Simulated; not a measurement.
# Scatterers in a linear Au chain, part 2 of 5

Wanted: T(E), conductance and thermopower of the chain with each of a few defects.

DFT RPBE, plane waves, PAW; relaxation of a chain's period (the session's first sound run).

So far. Step 2 (The relaxed wire): The cell's length comes to 2.621 Å with no moment.

## Step 3: The perfect wire

This step: DFT RPBE, plane waves, PAW; channels and complex bands of a perfect chain.

At the relaxed period the Bloch states of the perfect chain are found at each energy: those that move forward count the open channels, and those that decay describe how a disturbance dies away inside the wire itself. An energy step of 0.035 eV is under the 0.039 eV that the program asks for its thermal average at 300 K.

input.yaml

```yaml
crystal:
  lattice:
    - [7.5, 0.0, 0.0]
    - [0.0, 7.5, 0.0]
    - [0.0, 0.0, 2.6207012029]
  atoms:
    - { symbol: Au, position: [0.5, 0.5, 0.0] }
kpoints:
  mp_grid: { grid: [1, 1, 31] }
scf:
  occupations: { method: fermi_dirac, width: 0.05 }
hamiltonian:
  xc: rpbe
output:
  transmission:
    e_range: [-2, 2]
    de: 0.035
    kmesh: [1, 1]
    reduced_basis: true
    leads: [[0, 0]]
```

The run is started by

```
dft run input.yaml --threads 4 --pin off --max-ram 8192MiB --backend cpu --events-out ev --progress --plain --runs-dir out
```

Numbers of over 12 decimals in the logs are rounded to 6 here.

What it wrote:

```text
[...]
Crystal: 1 atoms, lattice volume = 147.414 Å³
Basis set: ecut = 420 eV, 2913 PW (Γ)
Bands: 14, of which v1, the nominal top of the filled ones, is band 10 counted from 1 (9 counted from 0)
Symmetry: 16 space group operations
[...]
k-points: 16 of 31
[...]
SCF iter   1: F=—  HF=-13162.374333 eV  |F-HF|=—  |Δ(HF+E_count)|=         —  Δρ=5.34e-3  dr2=4.96e-2  ethr=1.77e-3  ⟨swp⟩=5.8  Hψ=1228  notcnv=0
[...]
SCF iter   6: F=-13162.367408 eV  HF=-13162.367408 eV  |F-HF|=1.49e-8  |Δ(HF+E_count)|=   8.70e-8  Δρ=3.40e-6  dr2=1.61e-8  ethr=5.26e-10  ⟨swp⟩=5.9  Hψ=847  notcnv=0
SCF 1 converged in 6 iterations: F = -13162.367408 eV  dr2 = 1.61e-8
[...]
transmission: 4 of 24 steps passed
transmission: 8 of 24 steps passed
[...]
transmission: 24 of 24 steps passed
SCF converged after 6 iterations
Free energy (F): -13162.367408 eV
[...]
Internal energy: -13162.353223 eV  (E = F + TS)
E sigma→0 (E₀):  -13162.360315 eV
Entropy (-TS):   -0.014185 eV (-14.185 meV/atom)
Fermi energy:    -3.413339 eV
[...]
--- Band table (eV; the first three rows and the last of 16) ---
  k-point 0: bands = [... 6 lower, -4.7637, -4.3827, -3.4710, -3.4710, 0.9548, 0.9548, 2.2360, 3.6074]
  k-point 1: bands = [... 6 lower, -4.7588, -4.3697, -3.5123, -3.5123, 0.9995, 0.9995, 2.2576, 3.6291]
  k-point 2: bands = [... 6 lower, -4.7442, -4.3308, -3.6306, -3.6306, 1.1288, 1.1288, 2.3227, 3.6942]
  k-point 15: bands = [... 6 lower, -4.2596, -4.2587, -3.5861, 1.2385, 3.0740, 6.1776, 6.1776, 7.2733]
--- Transmission ---
  basis      : 497 plane waves across, 4 finite elements along
  points     : 1, standing for a mesh of 1 x 1
  filling    : by the input's occupations and mesh, since the crystals that have channels conduct as metals do. If one of these is a semiconductor, that mesh has misplaced its level
  energies   : 115 from -2.000000 to 1.990000 eV about the Fermi level, 0.035000 eV apart; the leads are filled to 0.000000 eV, and channels, transmission and decay are at -0.005000 eV
  crystal 0  : Au1, at the sites [0, 0], period 2.6207 Å: whole cells are its period
    offset         : up to 0.0000 Å between an atom of the period and one for which it stands
    filled         : 29.7 meV over the level at which it is neutral
    channels       : 1.000000e0 a spin
    conductance    : 1.6455e14 S/m² at 300 K; may be off by some 0.1 % by where its bands' edges are placed, 26.3 % from the distance to neutral
```

Wall time 15 s (4 threads of Intel Xeon Platinum 8259CL at 2.50GHz (Skylake/Cascade Lake), shared host); peak memory 0.53 GiB; 50 s of CPU time.

Numbers from this step:

| Item | Value |
| --- | --- |
| energy at zero smearing | -13162.3603 eV |
| channels at the energy nearest the Fermi level, one spin | 1 |
| conductance of the lead as this run defines it | 1.195 G₀ |
| band gap | 0 eV |

The open channels of the lead, one spin by energy, zero at the Fermi level:

| energy (eV) | open channels of the lead, one spin |
| --- | --- |
| -2.0000 | 3 |
| -1.7550 | 3 |
| -1.5100 | 3 |
| -1.2650 | 5 |
| -0.9850 | 5 |
| -0.7400 | 4 |
| -0.4950 | 4 |
| -0.2500 | 4 |
| -0.0050 | 1 |
| 0.2400 | 1 |
| 0.4850 | 1 |
| 0.7650 | 1 |
| 1.0100 | 1 |
| 1.2550 | 1 |
| 1.5000 | 1 |
| 1.7450 | 1 |

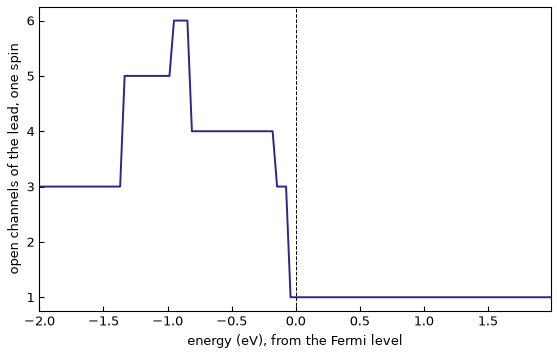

Open channels of the lead, one spin, plotted against energy.

The slowest values at each energy, most degenerate partners merged, listed up to 1.5 1/Å. The Im kz of the slowest decaying states by energy, zero at the Fermi level:

| energy (eV) | decay 1 (Å⁻¹) | decay 2 (Å⁻¹) | decay 3 (Å⁻¹) | decay 4 (Å⁻¹) |
| --- | --- | --- | --- | --- |
| -2.0000 | 0.669 | 0.771 | 0.776 | 1.45 |
| -1.7550 | 0.589 | 0.633 | 0.638 | 1.43 |
| -1.5100 | 0.415 | 0.421 | 0.492 | 1.40 |
| -1.2650 | 0.367 | 1.38 | 1.43 | - |
| -0.9850 | 0.0848 | 1.35 | 1.40 | 1.49 |
| -0.7400 | 0.325 | 0.326 | 1.33 | 1.38 |
| -0.4950 | 0.555 | 0.556 | 1.30 | 1.36 |
| -0.2500 | 0.684 | 0.685 | 1.28 | 1.33 |
| -0.0050 | 0.0862 | 0.208 | 0.775 | 0.775 |
| 0.2400 | 0.197 | 0.331 | 0.844 | 0.844 |
| 0.4850 | 0.257 | 0.417 | 0.899 | 0.900 |
| 0.7650 | 0.302 | 0.492 | 0.951 | 0.951 |
| 1.0100 | 0.331 | 0.544 | 0.989 | 0.989 |
| 1.2550 | 0.352 | 0.588 | 1.02 | 1.02 |
| 1.5000 | 0.367 | 0.625 | 1.05 | 1.05 |
| 1.7450 | 0.377 | 0.656 | 1.04 | 1.07 |

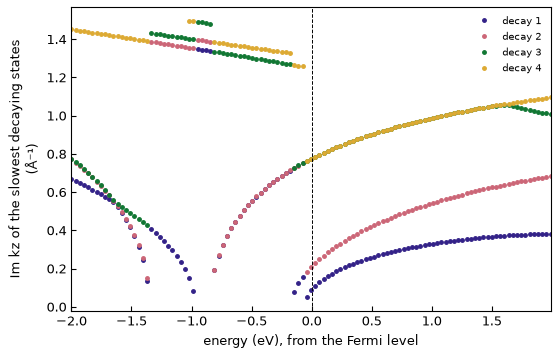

Im kz of the slowest decaying states against energy.

By hand: the program gives 1.6455 × 10^14 S/m² over the cell's cross-section of 56.25 Å² = 5.625 × 10^-19 m², so one cell conducts 9.256 × 10^-5 S. Divided by G0 = 2e²/h = 7.748 × 10^-5 S this is 1.19 G0, a resistance of 10.8 kΩ.

At the computed energy nearest the Fermi level there are 1 channel a spin, and the thermal average gives 1.19 G₀.

## Step 4: Relaxing the junction, 13 atoms, spin collinear, defect one Au replaced by Cr

This step: DFT RPBE, plane waves, PAW; relaxation of a junction in a chain, ends held.

System of this step: linear Au chain, one Au replaced by Cr. The cell holds 13 atoms: 12 Au and 1 Cr. Cell: a = 7.500 Å, b = 7.500 Å, c = 34.123 Å, α = 90.0°, β = 90.0°, γ = 90.0°. Regions: held atoms, 7 atoms (7 Au); free atoms, 6 atoms (5 Au and 1 Cr). Vacuum lies along a and b. The structure's axis is c.

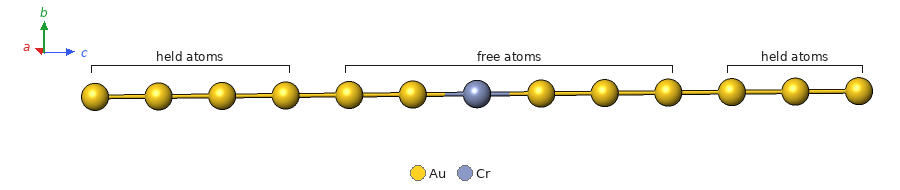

The cell of this step (gold yellow, chromium light blue).

6 atoms at the defect are free to relax, while 7 stay where the perfect chain has them, so that the ends still repeat as a lead.

input.yaml

```yaml
crystal:
  lattice:
    - [7.5, 0.0, 0.0]
    - [0.0, 7.5, 0.0]
    - [0.0, 0.0, 34.1231156374]
  atoms:
    - { symbol: Au, position: [0.5, 0.5, 0.0] }
    - { symbol: Au, position: [0.5, 0.5, 0.076801346] }
    - { symbol: Au, position: [0.5, 0.5, 0.153602692] }
    - { symbol: Au, position: [0.5, 0.5, 0.230404037] }
    - { symbol: Au, position: [0.5, 0.5, 0.307205383] }
    - { symbol: Au, position: [0.5, 0.5, 0.384006729] }
    - { symbol: Cr, position: [0.5, 0.5, 0.461599327], spin: 5.0 }
    - { symbol: Au, position: [0.5, 0.5, 0.539191925] }
    - { symbol: Au, position: [0.5, 0.5, 0.615993271] }
    - { symbol: Au, position: [0.5, 0.5, 0.692794617] }
    - { symbol: Au, position: [0.5, 0.5, 0.769595963] }
    - { symbol: Au, position: [0.5, 0.5, 0.846397308] }
    - { symbol: Au, position: [0.5, 0.5, 0.923198654] }
magnetization:
  spin_polarized: true
kpoints:
  mp_grid: { grid: [1, 1, 2] }
scf:
  occupations: { method: fermi_dirac, width: 0.05 }
hamiltonian:
  xc: rpbe
relax:
  constraints: [{ sites: [0, 1, 2, 3, 10, 11, 12] }]
  f_tol: 0.03
  max_steps: 40
```

What it wrote:

```text
Warning: crystal.symmetry: narrowed to the stabiliser of the relax constraints — unitary ops 16 → 8; lowered at sites 3, 9 (the operations that carried what is held of a site onto what its image site leaves free; the constrained walk keeps no symmetry that its constraints do not admit)
[...]
Crystal: 13 atoms, lattice volume = 1919.425 Å³
Basis set: ecut = 420 eV, 37563 PW (Γ), exchange–correlation on 108×108×480 points (8 copies of the dense FFT grid, shifted against one another)
Bands: 149, of which v1, the nominal top of the filled ones, is band 121 counted from 1 (120 counted from 0)
Symmetry: 8 space group operations
k-points: 2
[...]
Starting moments: Σ|m| = 5 μB on 1 of 13 sites
[...]
SCF iter   1: F=—  HF=-161329.618213 eV  |F-HF|=—  |Δ(HF+E_count)|=         —  Δρ=1.08e-2 (↑1.08e-2 ↓5.97e-3)  dr2=1.07e1  dr2_m=3.27e-1  M=3.715 μB ∫|m|=4.875 μB  β_m=0.30  ethr=3.10e-3  ⟨swp⟩=9.0  Hψ=2482  notcnv=0
[...]
SCF iter  13: F=-161328.910555 eV  HF=-161328.910557 eV  |F-HF|=1.94e-6  |Δ(HF+E_count)|=   4.26e-7  Δρ=5.69e-6 (↑5.69e-6 ↓2.07e-6)  dr2=2.02e-6  dr2_m=1.41e-7  M=4.388 μB ∫|m|=5.317 μB  ethr=1.48e-9  ⟨swp⟩=1.0  Hψ=1489  notcnv=0
SCF 1 converged in 13 iterations: F = -161328.910555 eV  dr2 = 2.02e-6
[...]
relax step   1: F+E_penalty+E_count = -161328.91055501 eV  Δ(F+E_penalty+E_count) = +0.000e0 eV  max|allowed force component| = 7.305e-1 eV/Å  Δτ_max = 0.0000 Å  (13 SCF iters, dr2 threshold 2.25e-5 eV, accepted)
[...]
Starting moments: Σ|m| = 5 μB on 1 of 13 sites; this step starts from the density that it was given
[...]
SCF iter   9: F=-161328.995161 eV  HF=-161328.995165 eV  |F-HF|=3.89e-6  |Δ(HF+E_count)|=   8.72e-8  Δρ=7.04e-6 (↑5.67e-6 ↓7.04e-6)  dr2=5.15e-6  dr2_m=3.03e-7  M=4.282 μB ∫|m|=5.065 μB  ethr=7.16e-9  ⟨swp⟩=1.8  Hψ=1569  notcnv=0
SCF 2 converged in 9 iterations: F = -161328.995161 eV  dr2 = 5.15e-6
relax step   2: F+E_penalty+E_count = -161328.99516065 eV  Δ(F+E_penalty+E_count) = -8.461e-2 eV  max|allowed force component| = 3.706e-2 eV/Å  Δτ_max = 0.1520 Å  (9 SCF iters, dr2 threshold 3.34e-5 eV, accepted)
SCF iter   1: F=—  HF=-161328.996962 eV  |F-HF|=—  |Δ(HF+E_count)|=         —  Δρ=1.34e-4 (↑1.34e-4 ↓1.01e-4)  dr2=1.06e-3  dr2_m=1.10e-4  M=4.289 μB ∫|m|=5.075 μB  β_m=0.65  ethr=4.37e-6  ⟨swp⟩=3.0  Hψ=1090  notcnv=0  defer=72
[...]
SCF iter  11: F=-161328.995493 eV  HF=-161328.995493 eV  |F-HF|=7.39e-9  |Δ(HF+E_count)|=   3.67e-9  Δρ=3.61e-7 (↑3.61e-7 ↓1.30e-7)  dr2=8.25e-9  dr2_m=6.28e-10  M=4.283 μB ∫|m|=5.079 μB  ethr=2.69e-11  ⟨swp⟩=2.0  Hψ=1478  notcnv=0
SCF 3 converged in 11 iterations: F = -161328.995493 eV  dr2 = 8.25e-9
relax step   3: F+E_penalty+E_count = -161328.99549258 eV  Δ(F+E_penalty+E_count) = -3.319e-4 eV  max|allowed force component| = 1.156e-2 eV/Å  Δτ_max = 0.0082 Å  (11 SCF iters, accepted)
SCF converged after 11 iterations
Magnetization: 4.2834 μB (123.1417 up, 118.8583 down)
Absolute magnetization: 5.0882 μB (∫|ρ↑−ρ↓|, with the PAW one-centre terms)
[...]
Per-site moments (μB) at R_I (Å): [(-0.00888224, 1.081039), (-0.017878, 1.081039), (-0.013097, 1.081039), (-0.040134, 1.081039), (-0.025271, 1.088125), (-0.036905, 1.043651), (3.719141, 1.043406), (-0.036941, 1.043406), (-0.024891, 1.086979), (-0.037586, 1.086979), (-0.00920423, 1.081039), (-0.015925, 1.081039), (-0.00814732, 1.081039)]
Free energy (F): -161328.995493 eV
[...]
Internal energy: -161328.816569 eV  (E = F + TS)
E sigma→0 (E₀):  -161328.906031 eV
Entropy (-TS):   -0.178924 eV (-13.763 meV/atom)
Fermi energy:    -3.241277 eV
[...]
--- Forces (eV/Å), atoms counted from 1 ---
  atom   1  Au     0.00000000     0.00000000    -0.08977224
  atom   2  Au     0.00000000     0.00000000     0.08415263
  atom   3  Au    -0.00000000     0.00000000    -0.11520000
  atom   4  Au     0.00000000     0.00000000     0.29048015
  atom   5  Au    -0.00000000     0.00000000     0.01052131
  atom   6  Au    -0.00000000     0.00000000    -0.00043446
  atom   7  Cr    -0.00000000     0.00000000     0.00017213
  atom   8  Au     0.00000000     0.00000000     0.00213406
  atom   9  Au     0.00000000     0.00000000    -0.01156293
  atom  10  Au    -0.00000000     0.00000000     0.00741332
  atom  11  Au    -0.00000000     0.00000000    -0.17199500
  atom  12  Au     0.00000000     0.00000000    -0.10146669
  atom  13  Au    -0.00000000     0.00000000     0.09555014
  max |Σ_I F_I| component: 7.59e-6 eV/Å
--- Relaxed structure (3 steps of the walk, 3 accepted, 0 SCFs on fresh bases) ---
  F+E_penalty+E_count = -161328.99549258 eV   max|allowed force component| = 1.156e-2 eV/Å
  atoms:
    - { symbol: Au, position: [0.5, 0.5, 7.692307634882695e-11] }
    - { symbol: Au, position: [0.5, 0.5, 0.076801] }
    - { symbol: Au, position: [0.5, 0.5, 0.153603] }
    - { symbol: Au, position: [0.5, 0.5, 0.230404] }
    - { symbol: Au, position: [0.5, 0.5, 0.307709] }
    - { symbol: Au, position: [0.5, 0.5, 0.386615] }
    - { symbol: Cr, position: [0.5, 0.5, 0.460760] }
    - { symbol: Au, position: [0.5, 0.5, 0.534887] }
    - { symbol: Au, position: [0.5, 0.5, 0.613834] }
    - { symbol: Au, position: [0.5, 0.5, 0.691057] }
    - { symbol: Au, position: [0.5, 0.5, 0.769596] }
    - { symbol: Au, position: [0.5, 0.5, 0.846397] }
    - { symbol: Au, position: [0.5, 0.5, 0.923199] }
```

Elapsed: 1.8 min, on 4 threads; peak memory 4.3 GiB; 6.2 min of CPU time.

Step by step:

| step | energy less that of the first step (eV) | largest force component (eV/Å) |
| --- | --- | --- |
| 1 | 0.0000 | 0.7305 |
| 2 | -0.0846 | 0.0371 |
| 3 | -0.0849 | 0.0116 |

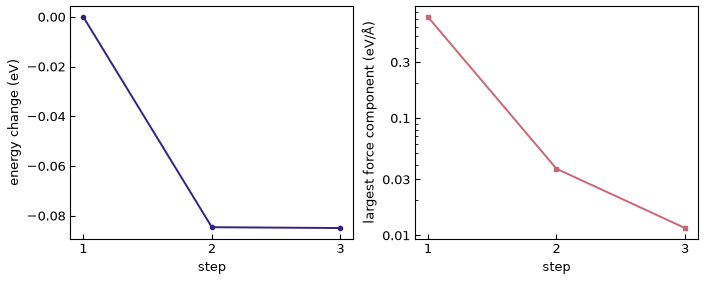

Energy and largest force along the relaxation.

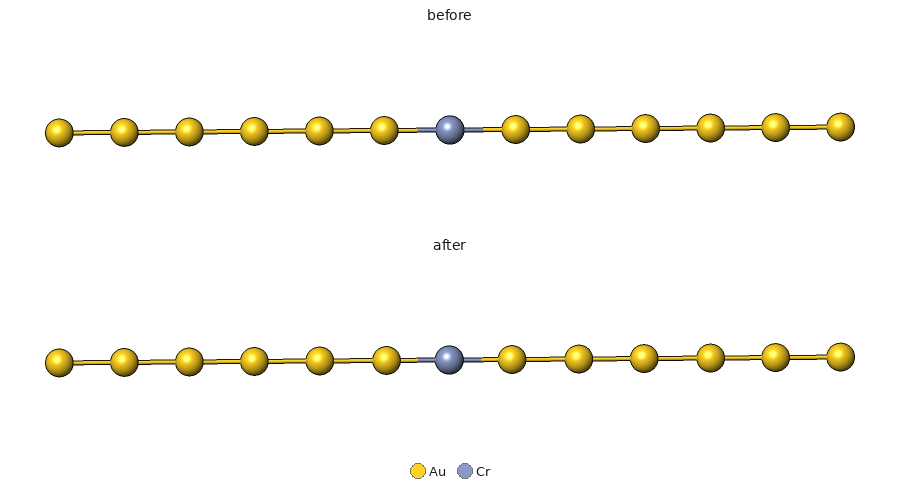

The structure before and after the relaxation, drawn at the same scale.

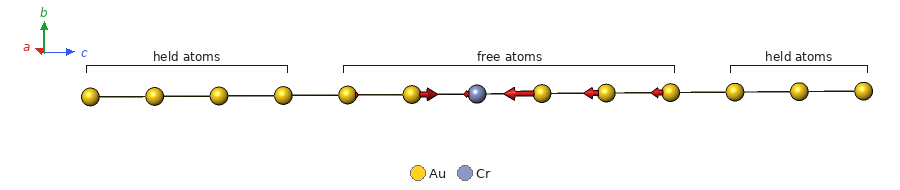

Displacements in the relaxation, exaggerated; the longest in the cell stands for 0.15 Å.

The atoms that moved most (Å):

| atom | dx | dy | dz | length |
| --- | --- | --- | --- | --- |
| Au8 | 0.000 | 0.000 | -0.147 | 0.147 |
| Au6 | 0.000 | 0.000 | 0.089 | 0.089 |
| Au9 | 0.000 | 0.000 | -0.074 | 0.074 |
| Au10 | 0.000 | 0.000 | -0.059 | 0.059 |
| Cr7 | 0.000 | 0.000 | -0.029 | 0.029 |
| Au5 | 0.000 | 0.000 | 0.017 | 0.017 |

This step gave:

```yaml
energy_at_zero_smearing: -161328.9060 eV
total_moment: 4.283 μB
absolute_moment: 5.088 μB
```

Site moment by atom:

| atom | site moment (μB) |
| --- | --- |
| Au1 | -0.01 |
| Au2 | -0.02 |
| Au3 | -0.01 |
| Au4 | -0.04 |
| Au5 | -0.03 |
| Au6 | -0.04 |
| Cr7 | 3.72 |
| Au8 | -0.04 |
| Au9 | -0.02 |
| Au10 | -0.04 |
| Au11 | -0.01 |
| Au12 | -0.02 |
| Au13 | -0.01 |

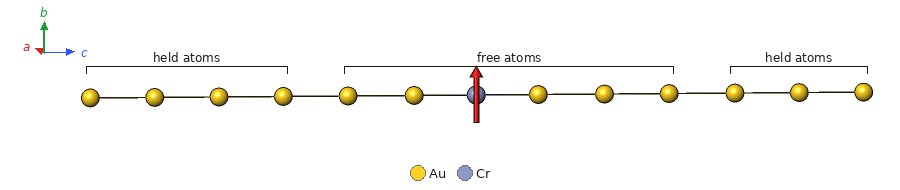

Site moment as arrows, the longest 3.72 μB. Up and down stand for the sign. Arrows give size and sign along the axis of quantisation, drawn up and down the page.

The largest force component on a free atom ends at 0.012 eV/Å, under the limit of 0.03. Cr ends nearest to Au at 2.53 Å and Au at 2.53 Å; its sphere holds +3.72 μB.

(Part 2 of 5 ends here.)

[Logs are printed without paths, hosts, clocks, repeated set-up lines and the standing remarks that a program may print on its own settings, such as how far it seeks lower states.]

[Hosts, paths, dates, database ids (printed as entryN), source tags and the programs' standing remarks are cut or masked in the printed files.]
